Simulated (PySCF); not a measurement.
Excited-state calculation, with input and output: CH9NSi4

System: CH9NSi4.
Method: TDDFT B3LYP/def2-SVPD, vertical, gas phase, core orbitals frozen in the response (PySCF 2.14.0).

The geometry comes from this level: PBE0-D3(BJ)/def2-SVP. It belongs to a series of runs on one base structure; here: H on Si replaced by CN.

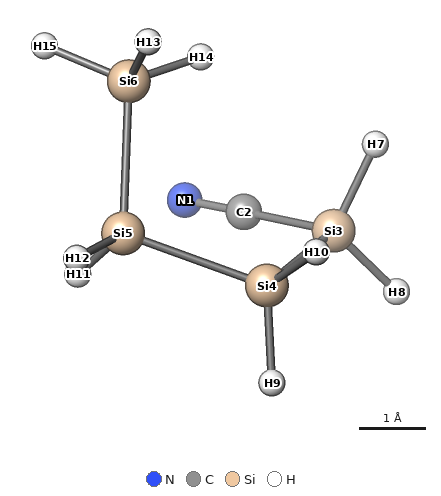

*The structure (ball-and-stick view, seen at a tilt; atoms are numbered from 1 in the order of the input).*

Bond lengths as drawn: C–N 1.16 Å, C–Si 1.86 Å, H–Si 1.49 to 1.50 Å and Si–Si 2.35 Å.

**Summary**

- outcome: converged
- total energy: −1255.878964 hartree
- HOMO: −7.98 eV
- LUMO: −1.13 eV
- dipole moment: 3.32 D
- mean polarisability: 134.07 a.u.
- vertical ionisation energy: 9.81 eV
- lowest singlet excitation: 5.97 eV
- hardware: 1 CPU thread, shared host
- wall time: 3.4 min
- peak memory: 1 GiB

**Input**
```
{"job": {"kind": "uv", "xc": "B3LYP", "basis": "def2-SVPD", "ip": true}, "charge": 0, "multiplicity": 1}
N     -1.957363     1.307138     1.877467
C     -1.967066     1.014331     0.754542
Si    -1.876072     0.482701    -1.029257
Si    -0.428587    -1.373806    -1.078329
Si     0.982528    -1.142687     0.782243
Si     1.977188     0.980636     0.668469
H     -1.328489     1.648007    -1.780806
H     -3.271777     0.196146    -1.466323
H     -1.239695    -2.629721    -1.038955
H      0.338022    -1.330405    -2.362430
H      0.144964    -1.274352     2.012580
H      2.025808    -2.215571     0.781833
H      3.113557     0.929711    -0.302940
H      0.980927     1.977791     0.171016
H      2.487410     1.413007     2.003372
```

The first line tells a small driver script what to run in PySCF; the rest is the geometry in Å.

Launch command:
```bash
OMP_NUM_THREADS=1 python <driver script> task.json out
```

**What the program printed**
```
coarse grid: 14224 points
cycle   1  E = -1255.6818038916  dE = -6.106e-02  |g| = 3.579e-01  |ddm| = 4.388e+00
cycle   2  E = -1255.5442091433  dE =  1.376e-01  |g| = 8.367e-01  |ddm| = 1.360e+00
cycle   3  E = -1255.7159170818  dE = -1.717e-01  |g| = 9.150e-02  |ddm| = 8.693e-01
cycle   4  E = -1255.7178134448  dE = -1.896e-03  |g| = 3.050e-02  |ddm| = 1.492e-01
cycle   5  E = -1255.7181039737  dE = -2.905e-04  |g| = 3.553e-03  |ddm| = 4.736e-02
cycle   6  E = -1255.7181087150  dE = -4.741e-06  |g| = 1.151e-03  |ddm| = 9.665e-03
final grid: 118256 points
cycle   7  E = -1255.8789627075  dE = -1.413e-05  |g| = 1.482e-03  |ddm| = 5.162e-02
cycle   8  E = -1255.8789628004  dE = -9.296e-08  |g| = 1.442e-03  |ddm| = 6.741e-03
cycle   9  E = -1255.8789636728  dE = -8.724e-07  |g| = 2.641e-04  |ddm| = 3.026e-03
cycle  10  E = -1255.8789636790  dE = -6.206e-09  |g| = 2.403e-04  |ddm| = 4.782e-04
cycle  11  E = -1255.8789636916  dE = -1.254e-08  |g| = 4.591e-05  |ddm| = 2.312e-04
cycle  12  E = -1255.8789636922  dE = -6.094e-10  |g| = 5.337e-06  |ddm| = 7.628e-05
```

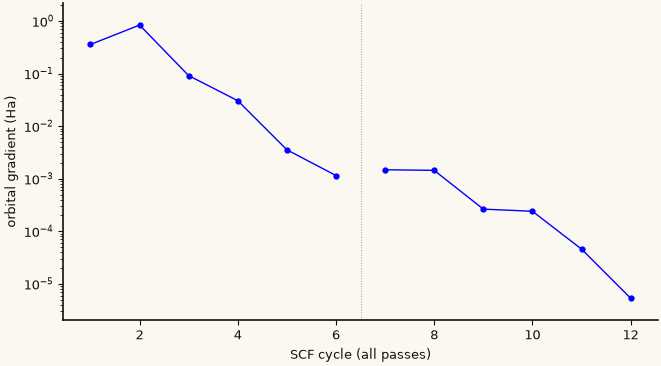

*Convergence of the self-consistent field: orbital gradient against the SCF cycle. The dotted line marks the change from a coarse to the final integration grid.*

The first 6 cycles use a coarse grid, the final grid takes over at cycle 7, and the field converges after 12 cycles in all.

```
converged SCF energy = -1255.8789636922

Static polarisability (au): isotropic 134.073, principal 118.447 134.487 149.285

Singlet excitations
state   eV       nm        f      main configurations
  1   5.9717    207.6   0.00666   H->L 0.88, H-1->L 0.08
  2   6.2110    199.6   0.01117   H->L+1 0.95
  3   6.3233    196.1   0.01675   H-1->L 0.56, H->L+2 0.27, H->L 0.08
  4   6.4033    193.6   0.12110   H->L+2 0.62, H-1->L 0.21
  5   6.4998    190.8   0.00972   H-1->L+1 0.71
  6   6.5620    188.9   0.01182   H->L+4 0.43, H->L+3 0.43
  7   6.7049    184.9   0.05090   H-1->L+2 0.42, H->L+4 0.20, H-1->L+1 0.10
  8   6.7469    183.8   0.17151   H-1->L+2 0.41, H->L+3 0.29, H->L+4 0.19
  9   6.8320    181.5   0.05899   H-1->L+3 0.33, H-2->L 0.20
 10   6.9828    177.6   0.00016   H-1->L+3 0.26, H-3->L+1 0.15, H-4->L+1 0.14

Triplet excitations (Tamm-Dancoff, eV): 5.5253 5.5707 5.7048 5.8315
Vertical ionisation energy (delta-SCF) = 9.8072 eV
```

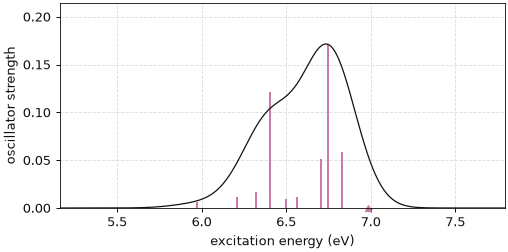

*Computed excitations as sticks (degenerate states added up, dark ones marked on the axis), with a Gaussian envelope of 0.35 eV full width at half maximum, scaled to the tallest.*

Of the 10 states the lowest lies at 5.97 eV (f = 0.007); the strongest line is at 6.75 eV, or 184 nm (f = 0.172).

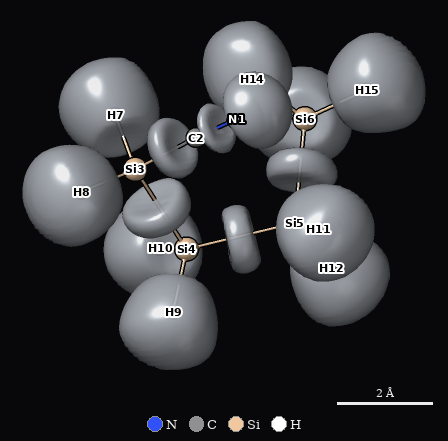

*Isosurface of the electron localisation function at 0.85 (grey), seen at an oblique angle. Core shells and regions of very low density are left out.*

Values along some short contacts: C–N (1.16 Å): the ELF peaks at about 0.90 between the atoms; a multiple bond by its length, whose ELF region spreads away from the axis.

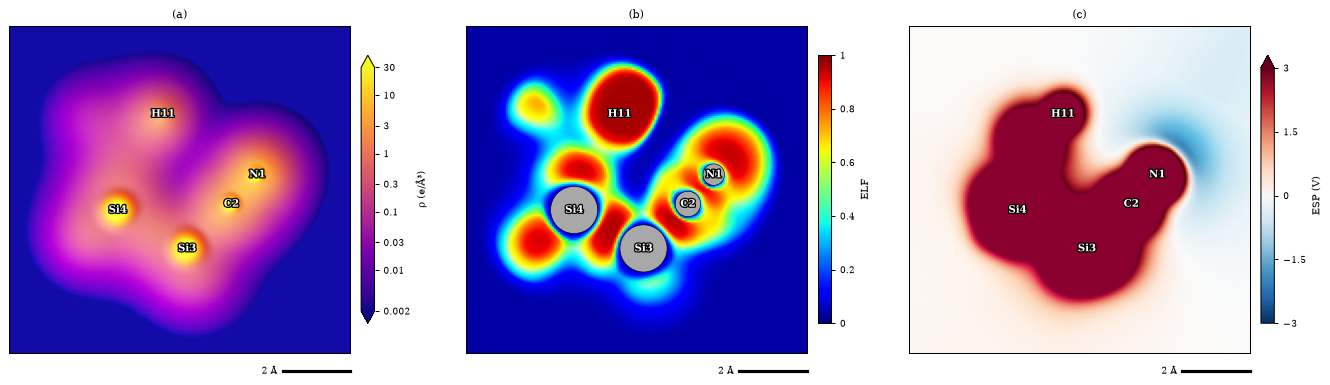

*(a) electron density; (b) ELF; (c) molecular electrostatic potential on the plane of atoms C2, Si3 and Si4. Grey discs, where drawn, cover atomic cores.*

The section cuts through N, C, Si and H sites. C–N (1.16 Å): ρ is about 3.5 e/Å³ halfway; the ELF peaks at about 0.90 between the atoms (a double or triple bond). Si–Si (2.35 Å): ρ at the midpoint is about 0.63 e/Å³; the ELF peaks at about 1 between the atoms (a shared electron pair).

Hardware: one thread of Arm Neoverse V2. The machine was shared with other jobs.
